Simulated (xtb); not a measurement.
# Geometry relaxation of C₂H₅ClZn (part 1 of 3)

System: C₂H₅ClZn, SMILES [CH3][Zn][CH2]Cl.
Method: GFN-FF, ALPB solvent hexane (xtb 6.7.1).

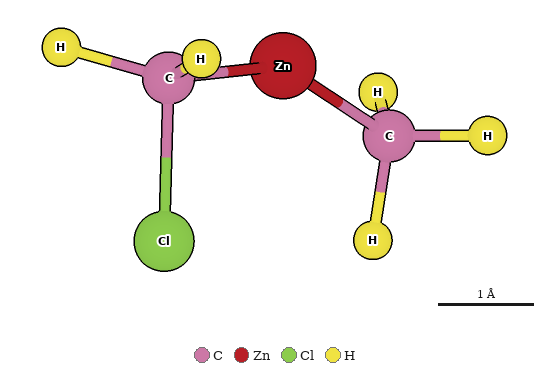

Figure 1. The structure as given in the input (ball-and-stick view, seen at a tilt). Sticks mark near contacts. Bond lengths as drawn: C–Cl 1.72 Å, C–H 1.07 to 1.18 Å and C–Zn 1.94 to 1.98 Å.

**Input file (mol.coord)**
```
$coord
     -0.606033278441      2.948038894831     -1.781618672488  c
      0.513769290133      0.598600985593      0.791840599645  zn
      0.937413761930     -2.810018967866      2.262329093797  c
     -0.668348887127     -4.355161092571     -0.101890253188  cl
     -1.981536578665      2.067180856359     -3.130728167929  h
     -1.629057302995      4.813867542884     -1.086564175768  h
      0.895953170755      3.444350895024     -3.047476283508  h
     -0.121879776134     -3.395202897975      4.125587714321  h
      2.719971628302     -3.777585199840      2.207768921126  h
$end
```

**File input.inp**
```
$opt
   maxdispl=2
$fix
   atoms: 4
$end
```

Run on 1 thread of Arm Neoverse V2, 24 GiB of memory available, shared host.

Launch command:
```bash
xtb mol.coord --opt normal --alpb hexane --cycles 100 -I input.inp --gfnff | tee run.log
```

**The program's output**
```
* xtb version 6.7.1
   ID    Z sym.   atoms
    1    6 c      1, 3
    2   30 zn     2
    3   17 cl     4
    4    1 h      5-9

           -------------------------------------------------
          |                Calculation Setup                |
           -------------------------------------------------

          program call               : xtb mol.coord --opt normal --alpb hexane --cycles 100 -I input.inp --gfnff
          coordinate file            : mol.coord
          omp threads                :                     1

          ==================== Thresholds ====================
          CN  :   150.00000
          rep :   500.00000
          disp:  2500.00000
          HB1 :   250.00000
          HB2 :   450.00000

          Pauling EN used:
          Z : 1  EN :  2.20
          Z : 6  EN :  2.55
          Z :17  EN :  3.16
          Z :30  EN :  1.65
          electric field strengths (au): 0.000

           -------------------------------------------------
          |           Force Field Initialization            |
           -------------------------------------------------

          distances ...
          ----------------------------------------
          generating topology and atomic info file ...
          pair mat ...
          computing topology distances matrix with Floyd-Warshall algo ...
          making topology EEQ charges ...
          #fragments for EEQ constrain: 1
          ----------------------------------------
          generating topology and atomic info file ...
          pair mat ...
          computing topology distances matrix with Floyd-Warshall algo ...
          making topology EEQ charges ...
          #fragments for EEQ constrain: 1
          rings ...
          # BATM   34
          # H in HB   0

  atom   neighbors  erfCN metchar sp-hybrid imet pi  qest     coordinates
    1  c       4    3.46   0.00         3    0    0  -0.083   -0.606033    2.948039   -1.781619
    2  zn      3    2.39   0.36         2    2    0   0.100    0.513769    0.598601    0.791841
    3  c       4    3.46   0.00         3    0    0  -0.089    0.937414   -2.810019    2.262329
    4  cl      2    1.51   0.00         1    0    0   0.042   -0.668349   -4.355161   -0.101890
    5  h       1    0.97   0.01         0    0    0   0.006   -1.981537    2.067181   -3.130728
    6  h       1    0.94   0.02         0    0    0   0.006   -1.629057    4.813868   -1.086564
    7  h       1    0.98   0.00         0    0    0   0.006    0.895953    3.444351   -3.047476
    8  h       1    0.95   0.02         0    0    0   0.006   -0.121880   -3.395203    4.125588
    9  h       1    0.98   0.01         0    0    0   0.006    2.719972   -3.777585    2.207769

          #atoms :   9
          #bonds :   9
          #angl  :   16
          #tors  :   12
          #nmol  :   1
          #optfrag :   1
           -------------------------------------------------
          |                   G F N - F F                   |
          |          A general generic force-field          |
          |                  Version 1.0.3                  |
           -------------------------------------------------
      * Solvation model:               ALPB
        Solvent                        hexane
        Parameter file                 internal GFN-FF/ALPB
        Dielectric constant                1.8800E+00
        Reference state                gsolv [1 M gas/solution]
        Free energy shift                  4.1595E-03 Eh       2.6101E+00 kcal/mol
        Temperature                        2.9815E+02 K
        Density                            6.6000E-01 kg/L
        Solvent mass                       8.6180E+01 g/mol
        Interaction kernel             P16
        Born radius scaling (c1)           1.4775E+00
        Born radii integrator          GBOBC
        Born offset                        0.0000E+00 a0       0.0000E+00 AA
        H-bond correction              false
        Ion screening                  false
        Surface tension                    1.0000E-05 Eh       1.5569E+01 dyn/cm
        Grid points                               230 per atom
          Number of HB bonds (bound hydrogen)     0
          Number of HB bonds (unbound hydrogen)   0
          Number of XB bonds                      0

 E+G (total)                   0 d,  0 h,  0 min,  0.000 sec
 distance/D3 list               ...        0 min,  0.000 sec (  0.568%)
 non bonded repulsion           ...        0 min,  0.000 sec (  2.985%)
 dCN                            ...        0 min,  0.000 sec (  2.023%)
 EEQ energy and q               ...        0 min,  0.000 sec (  7.975%)
 D3                             ...        0 min,  0.000 sec (  4.747%)
 EEQ gradient                   ...        0 min,  0.000 sec ( 15.851%)
 bonds                          ...        0 min,  0.000 sec (  4.744%)
 bend and torsion               ...        0 min,  0.000 sec (  7.745%)
 bonded ATM                     ...        0 min,  0.000 sec (  1.888%)
 HB/XB (incl list setup)        ...        0 min,  0.000 sec (  7.190%)
 GBSA                           ...        0 min,  0.000 sec ( 53.877%)

         :::::::::::::::::::::::::::::::::::::::::::::::::::::
         ::                     SUMMARY                     ::
         :::::::::::::::::::::::::::::::::::::::::::::::::::::
         :: total energy              -0.974888569167 Eh    ::
         :: total w/o Gsolv           -0.969758656539 Eh    ::
         :: w/o Gsasa/hb/shift        -0.969875807236 Eh    ::
         :: gradient norm              0.117506529892 Eh/a0 ::
         ::.................................................::
         :: bond energy               -1.001299697332 Eh    ::
         :: angle energy               0.007185868784 Eh    ::
         :: torsion energy             0.000499454415 Eh    ::
         :: repulsion energy           0.031520604387 Eh    ::
         :: electrostat energy        -0.003887812942 Eh    ::
         :: dispersion energy         -0.003782529226 Eh    ::
         :: HB energy                  0.000000000000 Eh    ::
         :: XB energy                  0.000000000000 Eh    ::
         :: bonded atm energy          0.000005455375 Eh    ::
         :: external energy            0.000000000000 Eh    ::
         :: -> Gsolv                  -0.005129912628 Eh    ::
         ::    -> Gborn               -0.000117150697 Eh    ::
         ::    -> Gsasa               -0.009172250636 Eh    ::
         ::    -> Ghb                  0.000000000000 Eh    ::
         ::    -> Gshift               0.004159488704 Eh    ::
         :: add. restraining           0.000000000000 Eh    ::
         :: total charge               0.000000000000 e     ::
         :::::::::::::::::::::::::::::::::::::::::::::::::::::

      -----------------------------------------------------------
     |                   =====================                   |
     |                        A N C O P T                        |
     |                   =====================                   |
     |               Approximate Normal Coordinate               |
     |                Rational Function Optimizer                |
      -----------------------------------------------------------

          ...................................................
          :                      SETUP                      :
          :.................................................:
          :   optimization level            normal          :
          :   max. optcycles                   100          :
          :   ANC micro-cycles                  20          :
          :   degrees of freedom                21          :
          :.................................................:
          :   RF solver                   davidson          :
          :   write xtbopt.log                true          :
          :   linear?                        false          :
          :   energy convergence         0.5000000E-05 Eh   :
          :   grad. convergence          0.1000000E-02 Eh/α :
          :   maximum RF displ.          2.0000000          :
          :   Hlow (freq-cutoff)         0.1000000E-01      :
          :   Hmax (freq-cutoff)         5.0000000          :
          :   S6 in model hess.         20.0000000          :
          ...................................................

generating ANC from exact Hessian ...
Using GFN-FF Lindh-Hessian
 Shifting diagonal of input Hessian by    9.9957543983900301E-003
 Lowest  eigenvalues of input Hessian
    0.000000    0.000000    0.000000    0.000000    0.000000    0.000000
    0.010000    0.011335    0.030696    0.039485    0.053939    0.066506
    0.077354    0.105631    0.119038    0.165269    0.211369    0.230461
 Highest eigenvalues
    0.834710    1.003172    1.048206    1.095691    1.237901    1.546303

........................................................................
.............................. CYCLE    1 ..............................
........................................................................
     iter. time                 ...        0 min,  0.000 sec
 * total energy  :    -0.9748886 Eh     change        0.0000000E+00 Eh
   gradient norm :     0.1161572 Eh/α   predicted     0.0000000E+00 (   0.00%)
   displ. norm   :     0.2470341 α      lambda       -0.1822514E-01
   maximum displ.:     0.1158741 α      in ANC's #3, #15, #8, ...

........................................................................
.............................. CYCLE    2 ..............................
........................................................................
     iter. time                 ...        0 min,  0.000 sec
 * total energy  :    -0.9884160 Eh     change       -0.1352744E-01 Eh
   gradient norm :     0.0507012 Eh/α   predicted    -0.9668673E-02 ( -28.53%)
   displ. norm   :     0.3766120 α      lambda       -0.1049130E-01
   maximum displ.:     0.2259139 α      in ANC's #3, #7, #5, ...

........................................................................
.............................. CYCLE    3 ..............................
........................................................................
     iter. time                 ...        0 min,  0.000 sec
 * total energy  :    -0.9951823 Eh     change       -0.6766260E-02 Eh
   gradient norm :     0.0280583 Eh/α   predicted    -0.5989677E-02 ( -11.48%)
   displ. norm   :     0.3798706 α      lambda       -0.4524442E-02
   maximum displ.:     0.2611138 α      in ANC's #3, #5, #7, ...

........................................................................
.............................. CYCLE    4 ..............................
........................................................................
     iter. time                 ...        0 min,  0.000 sec
 * total energy  :    -0.9986766 Eh     change       -0.3494339E-02 Eh
   gradient norm :     0.0271102 Eh/α   predicted    -0.2588665E-02 ( -25.92%)
   displ. norm   :     0.4089266 α      lambda       -0.3305683E-02
   maximum displ.:     0.2827844 α      in ANC's #3, #2, #5, ...

........................................................................
.............................. CYCLE    5 ..............................
........................................................................
     iter. time                 ...        0 min,  0.000 sec
 * total energy  :    -1.0004086 Eh     change       -0.1732003E-02 Eh
   gradient norm :     0.0131496 Eh/α   predicted    -0.1929232E-02 (  11.39%)
   displ. norm   :     0.0714622 α      lambda       -0.3625464E-03
   maximum displ.:     0.0649128 α      in ANC's #2, #14, #10, ...

........................................................................
.............................. CYCLE    6 ..............................
........................................................................
     iter. time                 ...        0 min,  0.000 sec
 * total energy  :    -1.0006855 Eh     change       -0.2768505E-03 Eh
   gradient norm :     0.0073502 Eh/α   predicted    -0.1821973E-03 ( -34.19%)
   displ. norm   :     0.1436851 α      lambda       -0.3523621E-03
   maximum displ.:     0.1315527 α      in ANC's #2, #14, #5, ...

........................................................................
.............................. CYCLE    7 ..............................
........................................................................
     iter. time                 ...        0 min,  0.000 sec
 * total energy  :    -1.0009006 Eh     change       -0.2151027E-03 Eh
   gradient norm :     0.0053973 Eh/α   predicted    -0.1798196E-03 ( -16.40%)
   displ. norm   :     0.0712872 α      lambda       -0.6858740E-04
   maximum displ.:     0.0660490 α      in ANC's #2, #5, #3, ...

........................................................................
.............................. CYCLE    8 ..............................
........................................................................
     iter. time                 ...        0 min,  0.000 sec
 * total energy  :    -1.0009500 Eh     change       -0.4940854E-04 Eh
   gradient norm :     0.0035327 Eh/α   predicted    -0.3446924E-04 ( -30.24%)
   displ. norm   :     0.0598502 α      lambda       -0.3915805E-04
   maximum displ.:     0.0556694 α      in ANC's #2, #5, #3, ...

........................................................................
.............................. CYCLE    9 ..............................
........................................................................
     iter. time                 ...        0 min,  0.000 sec
 * total energy  :    -1.0009772 Eh     change       -0.2724671E-04 Eh
   gradient norm :     0.0018781 Eh/α   predicted    -0.1964989E-04 ( -27.88%)
   displ. norm   :     0.0661217 α      lambda       -0.1810785E-04
   maximum displ.:     0.0627366 α      in ANC's #2, #9, #4, ...

........................................................................
.............................. CYCLE   10 ..............................
........................................................................
     iter. time                 ...        0 min,  0.000 sec
 * total energy  :    -1.0009957 Eh     change       -0.1847162E-04 Eh
   gradient norm :     0.0023212 Eh/α   predicted    -0.9070578E-05 ( -50.89%)
   displ. norm   :     0.0331695 α      lambda       -0.1300283E-04
   maximum displ.:     0.0312659 α      in ANC's #2, #9, #4, ...

........................................................................
.............................. CYCLE   11 ..............................
........................................................................
     iter. time                 ...        0 min,  0.000 sec
 * total energy  :    -1.0010071 Eh     change       -0.1137030E-04 Eh
   gradient norm :     0.0018290 Eh/α   predicted    -0.6508222E-05 ( -42.76%)
   displ. norm   :     0.0902656 α      lambda       -0.2099432E-04
   maximum displ.:     0.0840361 α      in ANC's #2, #9, #4, ...

........................................................................
.............................. CYCLE   12 ..............................
........................................................................
     iter. time                 ...        0 min,  0.000 sec
 * total energy  :    -1.0010259 Eh     change       -0.1887688E-04 Eh
   gradient norm :     0.0015919 Eh/α   predicted    -0.1053605E-04 ( -44.19%)
   displ. norm   :     0.0413736 α      lambda       -0.5752285E-05
   maximum displ.:     0.0398937 α      in ANC's #2, #9, #3, ...
```

The xtb run behind this (9 atoms in its input) took 0.02 s (wall time) on one thread of Arm Neoverse V2. The machine was shared, so the time is rough.
